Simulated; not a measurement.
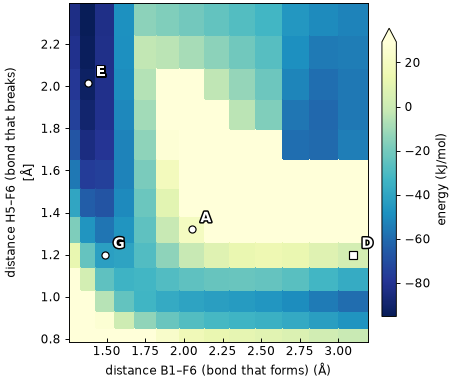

The reacting system BFH4O (fragments BH₃O + FH where the first distance is long, BFH₄O where the second is long). The first coordinate is: distance B1–F6 (bond that forms); the second: distance H5–F6 (bond that breaks). Relaxed at each point: all other coordinates. The grid has 13 × 13 points. Points are written as (first, second). Energies: kJ/mol, counted from a guessed transition structure relaxed with its forming and breaking bonds held. Energies and slopes of some neighbouring points disagree (a jump in structure or state, or too coarse a mesh). The reference is spin-restricted, so regions where a bond is pulled apart into radicals lie too high. Method: RKS SPW92 (LDA)/def2-TZVP.

The picture shows one coloured cell a grid point, one colour for all values above the top of the scale, lettered points.

### Is E the lowest point of the computed grid?

No. E lies 3.0 kJ/mol above the lowest grid point, which is at (1.377 Å, 2.319 Å).

### Rank the lettered points by energy, lowest first.

E (−92 kJ/mol), G (−42 kJ/mol), D (3.2 kJ/mol), A (20 kJ/mol).

Timing: the run behind this (7 atoms in its input) took 8.6 min on one thread of AMD EPYC 9R45 (Zen 5). Command: `dft run input.yaml --threads 1 --pin off --max-ram 2560MiB --backend cpu --events-out ev --progress --plain --runs-dir out`. The host was shared, and the program was a development build.
